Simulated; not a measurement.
# The MXene Nb₂CS₂: bands and energy distribution curves

The MXene sheet Nb₂CS₂, relaxed in the plane (a = 3.244 Å in the plane for the 1 × 1 cell; the run's own cell, to which the k-points belong, is 2 × 2). On the left, the states along lines of the zone; on the right, cuts at fixed wave vector, each scaled to its own maximum. Computed with PBEsol (a plane-wave cutoff of 420 eV and 6 × 6 × 1 k-points). Zero is the Fermi level.

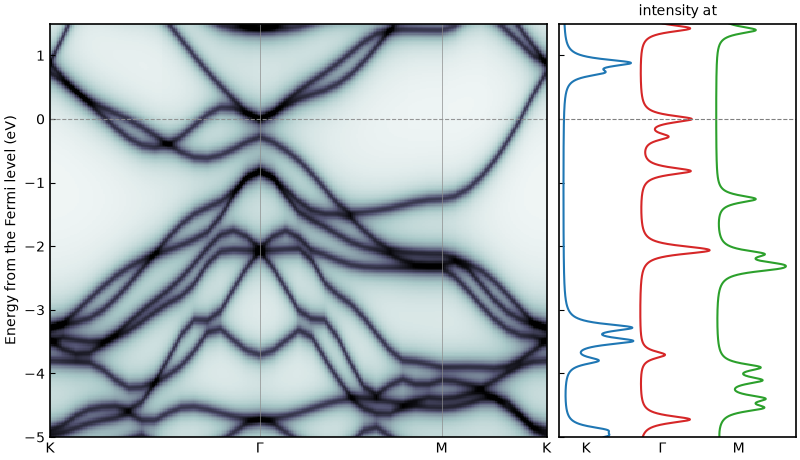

## Questions

1. At which energies does the curve at M peak, counting down from zero?
2. Is this a metal or does it have a gap?

## Answers

1. At −1.26, −2.13 and −2.31 eV (and deeper ones).
2. Bands cross the Fermi level on this path, so the sheet is a metal in this calculation.

For this picture levels are drawn 140 meV wide (full width at half height), and joined by number between the computed points, so a crossing can look like a narrow gap; dark means much weight. Intensities here are pure spectral weight; light polarisation and matrix elements would change them. Photoemission itself sees only the part below zero. Spin–orbit coupling is left out.

The run (SCF, states at listed k-points and DOS, PBEsol, Nb2CS2, 20 atoms, k-mesh 6×6×1, cutoff 420 eV) took 62 s on 4 threads of Arm Neoverse V2, shared host.
